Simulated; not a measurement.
# Simulated STM of 1T-SrClBr, 2 layers, AA, part 2 of 2

Wanted: filled- and empty-state images of 1T-SrClBr, 2 layers, AA.

Plane-wave DFT, r2SCAN-D4, built-in PAW (the session's first sound run).

So far. Step 2 (Relaxation): The lattice constant a goes from 4.133 to 4.478 Å.

### Step 3. Band densities for the images

This step: plane-wave DFT, r2SCAN-D4, built-in PAW; Tersoff-Hamann images.

In the Tersoff-Hamann model the current follows the density of the states between the Fermi level and the bias, at the tip's place. That density is a faint tail, so the mesh is dense, empty bands are added and converged tightly, and narrow windows give the spectrum.

The cell differs from the one that the last finished run ended in (c 51.590 → 25.981 Å).

input.yaml

```yaml
crystal:
  lattice:
    - [4.4777555314, 0.0, 0.0]
    - [-2.2388777657, 3.8778500421, 0.0]
    - [0.0, 0.0, 25.9813976532]
  atoms:
    - { symbol: Br, position: [0.6666666667, 0.3333333333, 0.3271571496] }
    - { symbol: Sr, position: [0.0, 0.0, 0.389125127] }
    - { symbol: Cl, position: [0.3333333333, 0.6666666667, 0.4412598951] }
    - { symbol: Br, position: [0.6666666667, 0.3333333333, 0.558616605] }
    - { symbol: Sr, position: [0.0, 0.0, 0.6206258499] }
    - { symbol: Cl, position: [0.3333333333, 0.6666666667, 0.6728428504] }
kpoints:
  mp_grid: { grid: [18, 18, 1] }
hamiltonian:
  xc: r2scan
  dispersion: d4
scf:
  occupations: { method: fermi_dirac, width: 0.05 }
  convergence: { dr2_threshold: 1.0e-09 }
  n_extra_bands: 13
efield:
  axis: 3
  dipole_correction: true
  ramp_position: 0.97
  ramp_width: 0.06
output:
  band_densities:
    - { e_range: [-1.2, 0] }
    - { e_range: [-2.0, 0] }
    - { e_range: [-2.8, 0] }
    - { e_range: [0, 1.2] }
    - { e_range: [0, 2.0] }
    - { e_range: [0, 2.8] }
    - { e_range: [-3.0, -2.8] }
    - { e_range: [-2.8, -2.6] }
    - { e_range: [-2.6, -2.4] }
    - { e_range: [-2.4, -2.2] }
    - { e_range: [-2.2, -2.0] }
    - { e_range: [-2.0, -1.8] }
    - { e_range: [-1.8, -1.6] }
    - { e_range: [-1.6, -1.4] }
    - { e_range: [-1.4, -1.2] }
    - { e_range: [-1.2, -1.0] }
    - { e_range: [-1.0, -0.8] }
    - { e_range: [-0.8, -0.6] }
    - { e_range: [-0.6, -0.4] }
    - { e_range: [-0.4, -0.2] }
    - { e_range: [-0.2, 0.0] }
    - { e_range: [0.0, 0.2] }
    - { e_range: [0.2, 0.4] }
    - { e_range: [0.4, 0.6] }
    - { e_range: [0.6, 0.8] }
    - { e_range: [0.8, 1.0] }
    - { e_range: [1.0, 1.2] }
    - { e_range: [1.2, 1.4] }
    - { e_range: [1.4, 1.6] }
    - { e_range: [1.6, 1.8] }
    - { e_range: [1.8, 2.0] }
    - { e_range: [2.0, 2.2] }
    - { e_range: [2.2, 2.4] }
    - { e_range: [2.4, 2.6] }
    - { e_range: [2.6, 2.8] }
    - { e_range: [2.8, 3.0] }
  band_residual_tolerance: 0.0001
  dos: { projected: true, e_range: [-5, 4] }
  write_potential: true
  write_density: true
  volumetric_format: npy
```

Run with:

```console
$ dft run input.yaml --threads 4 --pin off --max-ram 6144MiB --backend cpu --events-out ev --progress --plain --runs-dir out
```

Numbers of over 12 decimals in the logs are rounded to 6 here.

The program printed:

```text
[...]
Crystal: 6 atoms, lattice volume = 451.143 Å³
Basis set: ecut = 500 eV, 11477 PW (Γ), exchange–correlation on 144×144×768 points (64 copies of the dense FFT grid, shifted against one another)
Bands: 37, of which v1, the nominal top of the filled ones, is band 24 counted from 1 (23 counted from 0)
Symmetry: 6 space group operations
[...]
k-points: 37 of 324 (time reversal used)
[...]
SCF iter   1: F=—  HF=-14878.625724 eV  |F-HF|=—  |Δ(HF+E_count)|=         —  Δρ=2.25e-3  dr2=4.38e-2  dr2_τ=2.05e-2  ethr=1.77e-3  p=0.030 e·Å  D=1.22e-2 V/Å  ΔV_dip=-0.32 eV  dr2_dipole=5.60e-3  V_vac-E_F(+/−)=4.79/5.10 eV  ⟨swp⟩=13.9  Hψ=11172  notcnv=0  defer=39
efield: sawtooth ramp at fractional position 0.9700 (set: `efield.ramp_position`, or a place that a band, a saddle search or an elastic batch's reference lends), width 0.0600; the density the first Hamiltonian is built on has a dipole p = 0.030 e·Å; the dipole correction subtracts the counter field D = 1.22e-2 V/Å, which shifts the + side's vacuum level by -0.32 eV against the − side's; the planar-averaged density in the ramp window peaks in size at 8.0e-6 e/Å³
[...]
SCF iter   2: F=—  HF=-14878.713055 eV  |F-HF|=—  |Δ(HF+E_count)|=   8.73e-2  Δρ=1.15e-3  dr2=3.90e-3  dr2_τ=7.20e-4  ethr=9.13e-5  p=0.088 e·Å  D=3.51e-2 V/Å  ΔV_dip=-0.91 eV  dr2_dipole=6.53e-5  V_vac-E_F(+/−)=4.46/5.37 eV  ⟨swp⟩=3.1  Hψ=2896  notcnv=0  defer=245
[...]
SCF iter  11: F=-14878.714066 eV  HF=-14878.714066 eV  |F-HF|=1.64e-11  |Δ(HF+E_count)|=  4.00e-11  Δρ=1.05e-8  dr2=9.78e-13  dr2_τ=6.24e-14  ethr=1.00e-12  p=0.087 e·Å  D=3.50e-2 V/Å  ΔV_dip=-0.91 eV  dr2_dipole=1.63e-16  V_vac-E_F(+/−)=4.44/5.34 eV  ⟨swp⟩=7.5  Hψ=4164  notcnv=0
SCF 1 converged in 11 iterations: F = -14878.714066 eV  dr2 = 9.78e-13
[...]
SCF converged after 11 iterations
an eigenvalue changed by more than its tolerance at an iteration that met the thresholds in force, so the SCF went on 2 times, its first undamped step at iteration 10: the last check found none over its tolerance
Free energy (F): -14878.714066 eV
[...]
Internal energy: -14878.714066 eV  (E = F + TS)
E sigma→0 (E₀):  -14878.714066 eV
Fermi energy:    -0.645187 eV
Dipole field:    D = 0.034956 V/Å  (p = 0.087152 e·Å, saw-weighted, corrected)
Work function:   Φ+ = 4.4367 eV   Φ− = 5.3449 eV
Levels:          The Fermi level and band energies are counted from a zero that moves with the ramp; work functions are not
[...]
--- Band table (eV; the first three rows and the last of 37) ---
  k-point 0: bands = [... 20 lower, -4.0099, -3.5772, -3.5409, -3.5409, 2.0513, 2.7885, 3.0774, 3.0774, ... 9 higher]
  k-point 1: bands = [... 20 lower, -4.0188, -3.6195, -3.5500, -3.5288, 2.1222, 2.8428, 3.0151, 3.1151, ... 9 higher]
  k-point 2: bands = [... 20 lower, -4.0374, -3.7149, -3.5757, -3.5164, 2.3122, 2.8950, 2.9840, 3.2253, ... 9 higher]
  k-point 36: bands = [... 20 lower, -4.1629, -4.0356, -3.9399, -3.7526, 3.1264, 3.2017, 3.6511, 3.7111, ... 9 higher]
--- Band densities, each state counted as filled ---
  window                                       electrons  max residual (eV)  cut levels
  e_range: [-1.2, 0]                            0.000000                  -           0
  e_range: [-2, 0]                              0.000000                  -           0
  e_range: [-2.8, 0]                            0.000000                  -           0
  e_range: [0, 1.2]                             0.000000                  -           0
  e_range: [0, 2]                               0.000000                  -           0
  e_range: [0, 2.8]                             0.043210             1.2e-5           0
  e_range: [-3, -2.8]                           1.500000             5.7e-7           0
  e_range: [-2.8, -2.6]                         0.000000                  -           0
  e_range: [-2.6, -2.4]                         0.000000                  -           0
  e_range: [-2.4, -2.2]                         0.000000                  -           0
  e_range: [-2.2, -2]                           0.000000                  -           0
  e_range: [-2, -1.8]                           0.000000                  -           0
  e_range: [-1.8, -1.6]                         0.000000                  -           0
  e_range: [-1.6, -1.4]                         0.000000                  -           0
  e_range: [-1.4, -1.2]                         0.000000                  -           0
  e_range: [-1.2, -1]                           0.000000                  -           0
  e_range: [-1, -0.8]                           0.000000                  -           0
  e_range: [-0.8, -0.6]                         0.000000                  -           0
  e_range: [-0.6, -0.4]                         0.000000                  -           0
  e_range: [-0.4, -0.2]                         0.000000                  -           0
  e_range: [-0.2, 0]                            0.000000                  -           0
  e_range: [0, 0.2]                             0.000000                  -           0
  e_range: [0.2, 0.4]                           0.000000                  -           0
  e_range: [0.4, 0.6]                           0.000000                  -           0
  e_range: [0.6, 0.8]                           0.000000                  -           0
  e_range: [0.8, 1]                             0.000000                  -           0
  e_range: [1, 1.2]                             0.000000                  -           0
  e_range: [1.2, 1.4]                           0.000000                  -           0
  e_range: [1.4, 1.6]                           0.000000                  -           0
  e_range: [1.6, 1.8]                           0.000000                  -           0
  e_range: [1.8, 2]                             0.000000                  -           0
  e_range: [2, 2.2]                             0.000000                  -           0
  e_range: [2.2, 2.4]                           0.000000                  -           0
  e_range: [2.4, 2.6]                           0.000000                  -           0
  e_range: [2.6, 2.8]                           0.043210             1.2e-5           0
  e_range: [2.8, 3]                             0.425926             1.2e-5           0
```

It took 62 s on 4 threads of Arm Neoverse V1, shared host; peak memory 1.9 GiB; 4.1 min of CPU time.

Numbers from this step:

- gap on the k-mesh: 5.564 eV
- dipole along the normal: 0.08715 e·Å
- decay constant at +2.8 V: 0.6475 Å⁻¹
- step between the vacuum levels: -0.9082 eV
- ionisation energy, upper face: 7.304 eV
- electron affinity, upper face: 1.740 eV
- ionisation energy, lower face: 8.212 eV

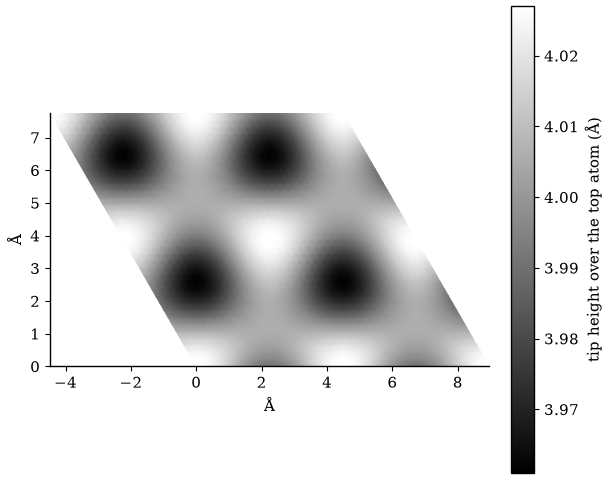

Tip height over the top atom over a1 and a2. Constant current at the density 1.026e-05 e/Å^3, sample bias +2.8 V. The cell is repeated, with its origin at the lower left corner.

The density is 0 e/Å³ all over the map of a1 and a2.

Table of local density of states 4 A over the top atom by energy, zero at the Fermi level of the run, which the smearing sets inside the gap; values in e/(Å³ eV):

```
energy (eV)  mean over the cell  over Cl (atom 6)  over Sr (atom 5)
      -2.90              8.5e-8            1.6e-7            5.3e-8
      -2.50                   0                 0                 0
      -2.10                   0                 0                 0
      -1.50                   0                 0                 0
      -1.10                   0                 0                 0
      -0.70                   0                 0                 0
      -0.30                   0                 0                 0
      -0.10                   0                 0                 0
       0.30                   0                 0                 0
       0.70                   0                 0                 0
       1.10                   0                 0                 0
       1.50                   0                 0                 0
       2.10                   0                 0                 0
       2.50                   0                 0                 0
       2.90              1.0e-4            9.7e-5            1.2e-4
```

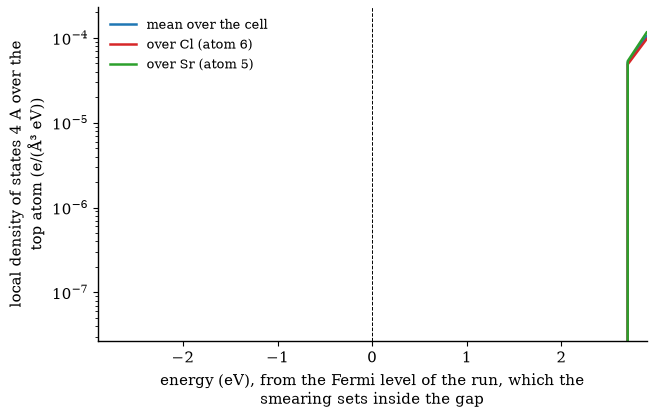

Local density of states 4 A over the top atom, plotted against energy.

States from -2 to 0 eV. The planar mean of the window's density stays at 0 e/Å³ for height over the top atom from 1.5 to 6.75 Å.

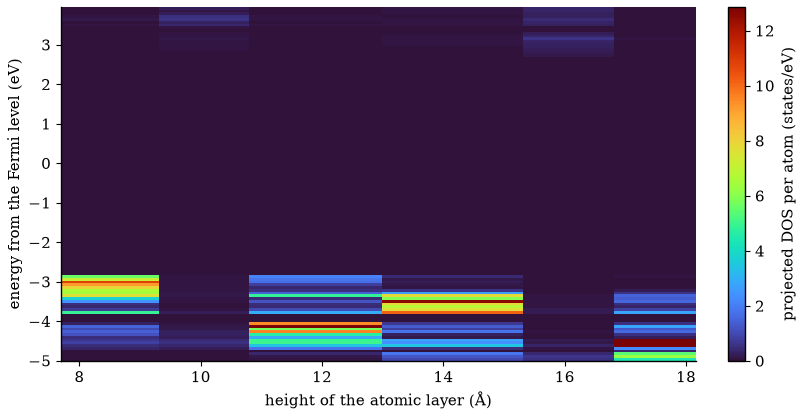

Projected DOS per atom over height of the atomic layer and energy from the Fermi level. Layers: Br Sr Cl Br Sr Cl from below.

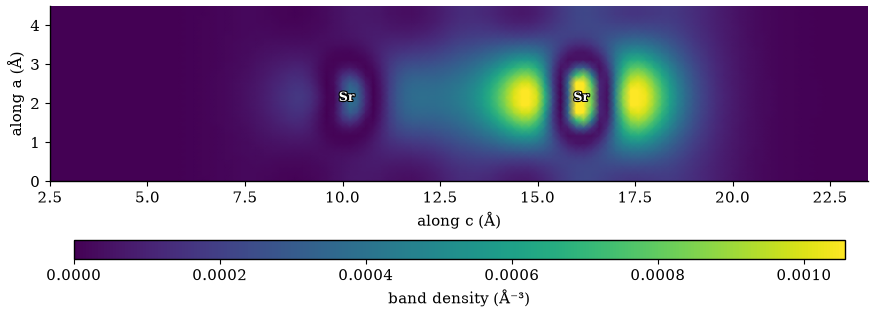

Band density in the ca plane at fractional y = 0.000, with atoms of Sr within 0.2 Å of it. The map starts off the cell's origin, so that atoms lie inside it. The far vacuum is left out of the map.

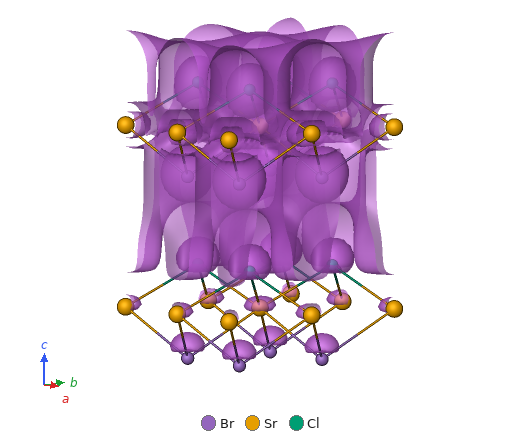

Surface of band density = 2.1e-4 Å⁻³, which holds about 70 % of the integral of its size. 2×2×1 cells are drawn.

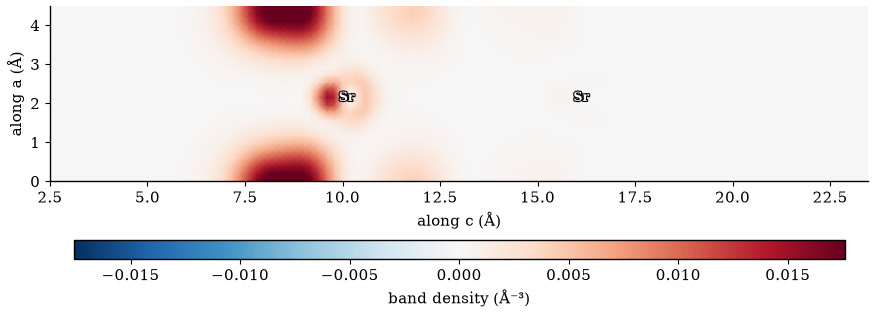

Band density in the ca plane at fractional y = 0.000, with atoms of Sr within 0.2 Å of it. The map starts off the cell's origin, so that atoms lie inside it. The far vacuum is left out of the map.

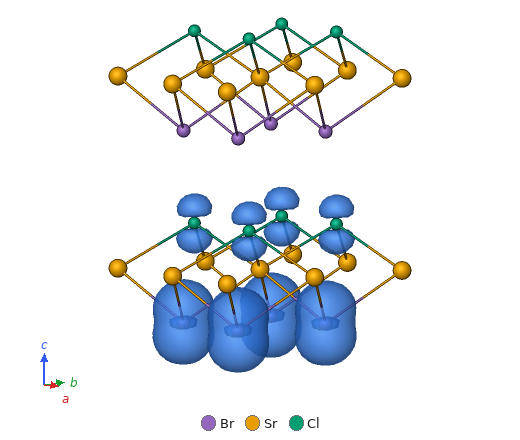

Surface of band density = 0.061 Å⁻³, which holds about 50 % of the integral of its size. 2×2×1 cells are drawn.

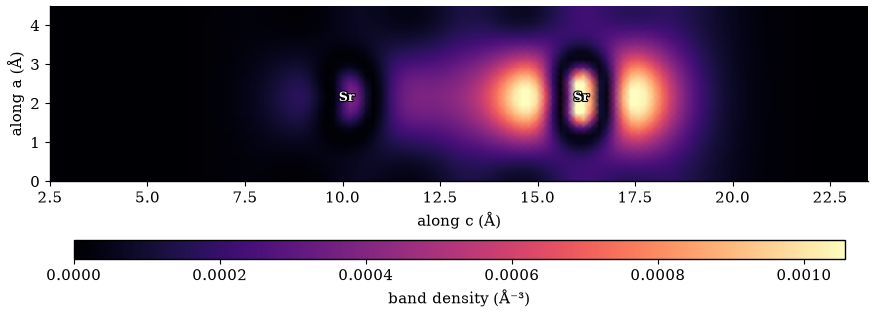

Band density in the ca plane at fractional y = 0.000, with atoms of Sr within 0.2 Å of it. The map starts off the cell's origin, so that atoms lie inside it. The far vacuum is left out of the map.

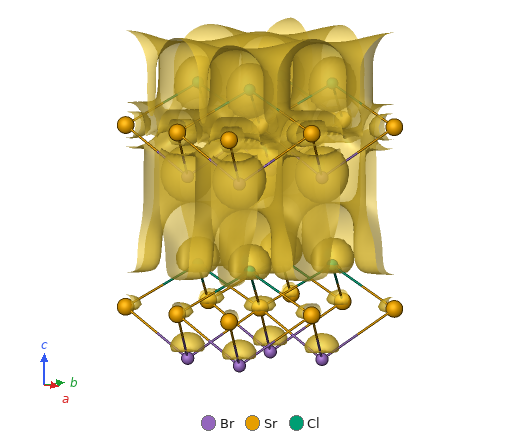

Surface of band density = 2.1e-4 Å⁻³, which holds about 70 % of the integral of its size. 2×2×1 cells are drawn.

Over the biases and setpoints the corrugation runs from 0.067 to 0.067 Å.

### Step 4. Varying the input

A run with a changed input: it repeats the earlier run that gave the images with kpoints.mp_grid.grid from [18, 18, 1] to [4, 4, 1]; its output block differs too.

input.yaml, the sections that differ from step 3:

```yaml
kpoints:
  mp_grid: { grid: [4, 4, 1] }
output:
  band_densities: [{ e_range: [-2.0, 0] }, { e_range: [0, 2.0] }]
  write_potential: true
  write_density: true
  volumetric_format: npy
# crystal, hamiltonian, scf, efield: as in step 3
```

The program printed:

```text
[...]
Crystal: 6 atoms, lattice volume = 451.143 Å³
Basis set: ecut = 500 eV, 11477 PW (Γ), exchange–correlation on 144×144×768 points (64 copies of the dense FFT grid, shifted against one another)
Bands: 37, of which v1, the nominal top of the filled ones, is band 24 counted from 1 (23 counted from 0)
Symmetry: 6 space group operations
[...]
k-points: 4 of 16 (time reversal used)
[...]
SCF iter   1: F=—  HF=-14878.624013 eV  |F-HF|=—  |Δ(HF+E_count)|=         —  Δρ=2.31e-3  dr2=4.86e-2  dr2_τ=2.07e-2  ethr=1.77e-3  p=0.030 e·Å  D=1.22e-2 V/Å  ΔV_dip=-0.32 eV  dr2_dipole=5.67e-3  V_vac-E_F(+/−)=4.84/5.16 eV  ⟨swp⟩=15.0  Hψ=1243  notcnv=0  defer=2
[...]
SCF iter  10: F=-14878.712960 eV  HF=-14878.712960 eV  |F-HF|=1.46e-11  |Δ(HF+E_count)|=  3.20e-10  Δρ=5.10e-8  dr2=2.57e-11  dr2_τ=3.44e-12  ethr=1.00e-12  p=0.087 e·Å  D=3.50e-2 V/Å  ΔV_dip=-0.91 eV  dr2_dipole=1.29e-12  V_vac-E_F(+/−)=4.48/5.39 eV  ⟨swp⟩=2.8  Hψ=415  notcnv=0
SCF 1 converged in 10 iterations: F = -14878.712960 eV  dr2 = 2.57e-11
[...]
SCF converged after 10 iterations
[...]
Free energy (F): -14878.712960 eV
[...]
Internal energy: -14878.712960 eV  (E = F + TS)
E sigma→0 (E₀):  -14878.712960 eV
Fermi energy:    -0.691540 eV
Dipole field:    D = 0.034973 V/Å  (p = 0.087194 e·Å, saw-weighted, corrected)
Work function:   Φ+ = 4.4828 eV   Φ− = 5.3914 eV
[...]
--- Band table (eV) ---
  k-point 0: bands = [... 20 lower, -4.0095, -3.5766, -3.5403, -3.5403, 2.0515, 2.7888, 3.0773, 3.0773, ... 9 higher]
  k-point 1: bands = [... 20 lower, -4.0726, -3.9086, -3.6809, -3.5369, 2.4626, 2.9599, 3.2640, 3.6133, ... 9 higher]
  k-point 2: bands = [... 20 lower, -4.2348, -3.9677, -3.8001, -3.6942, 2.1893, 2.7139, 3.8153, 4.1238, ... 9 higher]
  k-point 3: bands = [... 20 lower, -4.1091, -4.0262, -3.9096, -3.6697, 2.9255, 3.0426, 3.4288, 3.6286, ... 9 higher]
--- Band densities, each state counted as filled ---
  window                                       electrons  max residual (eV)  cut levels
  e_range: [-2, 0]                              0.000000                  -           0
  e_range: [0, 2]                               0.000000                  -           0
```

It took 9.3 s on 4 threads; peak memory 1.4 GiB.

```
                          quantity  this run  earlier run  difference
ionisation energy, upper face (eV)     7.328        7.304       0.024
electron affinity, upper face (eV)     1.740        1.740     -4.3e-4
     dipole along the normal (e·Å)   0.08719      0.08715      4.2e-5
            gap on the k-mesh (eV)     5.588        5.564       0.025
```

What moves beyond 0.01 in its unit (for the dipole 0.5 % and 5e-5 e·Å): gap on the k-mesh (+0.0247 eV) and ionisation energy, upper face (+0.0243 eV).

The change shows in the results, which are not taken further.

### Step 5. The same run with other settings: efield.amplitude = 0.02

Another changed input: it repeats the earlier run that gave the images with efield.amplitude to 0.02; its output block differs too.

Edit input.yaml of step 4 so:

```diff
@@ -13,3 +13,3 @@
 kpoints:
-  mp_grid: { grid: [4, 4, 1] }
+  mp_grid: { grid: [18, 18, 1] }
 hamiltonian:
@@ -26,2 +26,3 @@
   ramp_width: 0.06
+  amplitude: 0.02
 output:
```

The program printed:

```text
[...]
Crystal: 6 atoms, lattice volume = 451.143 Å³
Basis set: ecut = 500 eV, 11477 PW (Γ), exchange–correlation on 144×144×768 points (64 copies of the dense FFT grid, shifted against one another)
Bands: 37, of which v1, the nominal top of the filled ones, is band 24 counted from 1 (23 counted from 0)
Symmetry: 6 space group operations
[...]
k-points: 37 of 324 (time reversal used)
[...]
SCF iter   1: F=—  HF=-14878.629699 eV  |F-HF|=—  |Δ(HF+E_count)|=         —  Δρ=2.29e-3  dr2=4.97e-2  dr2_τ=2.07e-2  ethr=1.77e-3  p=0.030 e·Å  D=1.22e-2 V/Å  ΔV_dip=-0.32 eV  dr2_dipole=8.60e-3  V_vac-E_F(+/−)=5.03/4.87 eV  ⟨swp⟩=14.2  Hψ=11118  notcnv=0  defer=27
[...]
SCF iter  11: F=-14878.715948 eV  HF=-14878.715948 eV  |F-HF|=5.64e-11  |Δ(HF+E_count)|=  9.09e-11  Δρ=5.11e-8  dr2=5.67e-11  dr2_τ=9.11e-13  ethr=1.00e-12  p=0.101 e·Å  D=4.06e-2 V/Å  ΔV_dip=-1.05 eV  dr2_dipole=2.07e-13  V_vac-E_F(+/−)=4.60/5.18 eV  ⟨swp⟩=3.8  Hψ=3821  notcnv=0
SCF 1 converged in 11 iterations: F = -14878.715948 eV  dr2 = 5.67e-11
[...]
SCF converged after 11 iterations
[...]
Free energy (F): -14878.715948 eV
[...]
Internal energy: -14878.715948 eV  (E = F + TS)
E sigma→0 (E₀):  -14878.715948 eV
Fermi energy:    -0.649726 eV
Dipole field:    D = 0.040555 V/Å  (p = 0.101111 e·Å, saw-weighted, corrected)
Work function:   not extracted (applied field tilts the vacuum); planar V_es + V_field profile in the machine report
[...]
--- Band table (eV; the first three rows and the last of 37) ---
  k-point 0: bands = [... 20 lower, -3.9935, -3.5982, -3.5724, -3.5724, 2.0685, 2.7792, 3.1006, 3.1006, ... 9 higher]
  k-point 1: bands = [... 20 lower, -4.0024, -3.6473, -3.5815, -3.5541, 2.1398, 2.8343, 3.0385, 3.1383, ... 9 higher]
  k-point 2: bands = [... 20 lower, -4.0238, -3.7457, -3.6073, -3.5403, 2.3310, 2.9132, 2.9829, 3.2485, ... 9 higher]
  k-point 36: bands = [... 20 lower, -4.1517, -4.0578, -3.9695, -3.7857, 3.1420, 3.2246, 3.6728, 3.6909, ... 9 higher]
--- Band densities, each state counted as filled ---
  window                                       electrons  max residual (eV)  cut levels
  e_range: [-2, 0]                              0.000000                  -           0
  e_range: [0, 2]                               0.000000                  -           0
```

Wall time 58 s (4 threads); peak memory 2 GiB.

This step gave:

```
gap on the k-mesh       : 5.605 eV
dipole along the normal : 0.1011 e·Å
```

```
                     quantity  this run  earlier run  difference
dipole along the normal (e·Å)    0.1011      0.08715       0.014
       gap on the k-mesh (eV)     5.605        5.564       0.042
```

The applied field differs between the two, so the dipoles differ in any case.

Besides the dipole, what moves beyond 0.01 in its unit (for the dipole 0.5 % and 5e-5 e·Å): gap on the k-mesh (+0.0416 eV).

### Step 6. What came out

| Property | Result |
| --- | --- |
| ionisation energy, upper face | 7.30 eV |
| empty states, sample bias +2.8 V, setpoint the mean density at 4 Å | corrugation 0.067 Å, highest over Sr |

In words: The bright spots lie over Sr in the empty states, with corrugations from 0.067 to 0.067 Å. No filled-state image with contrast was obtained: the windows on that side hold too little density or give a flat map. Between 3 and 5 Å the density falls as exp(−2κz) with κ from 0.65 to 0.65 Å⁻¹, so the current drops by a factor of 3.7 to 3.7 per ångström. Biases count from the Fermi level of the run, which lies in the gap, so windows that don't reach a band edge give no image. The Tersoff-Hamann model takes an s-wave tip and leaves out forces between tip and sample. Images nearer than 3 Å are at the edge of what it can describe. Spin-orbit coupling is left out.

[Logs are printed without paths, hosts, clocks, repeated set-up lines and the standing remarks that a program may print on its own settings, such as how far it seeks lower states.]

[Hosts, paths, dates, database ids (printed as entryN), source tags and the programs' standing remarks are cut or masked in the printed files.]
